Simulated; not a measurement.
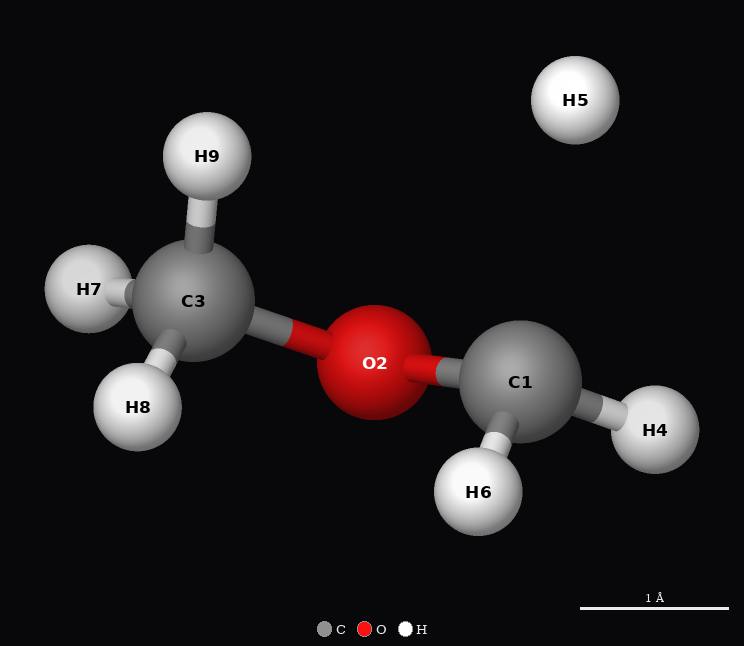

The picture comes from a calculation with the program.

Numbered structure. Geometry: a fixed input geometry, not necessarily a minimum.

List the bonds and their lengths.

```json
{"bond": "C1–O2", "length (Å)": "1.414"}
{"bond": "C1–H4", "length (Å)": "1.090"}
{"bond": "C1–H6", "length (Å)": "1.099"}
{"bond": "O2–C3", "length (Å)": "1.414"}
{"bond": "C3–H7", "length (Å)": "1.090"}
{"bond": "C3–H8", "length (Å)": "1.099"}
{"bond": "C3–H9", "length (Å)": "1.099"}
```
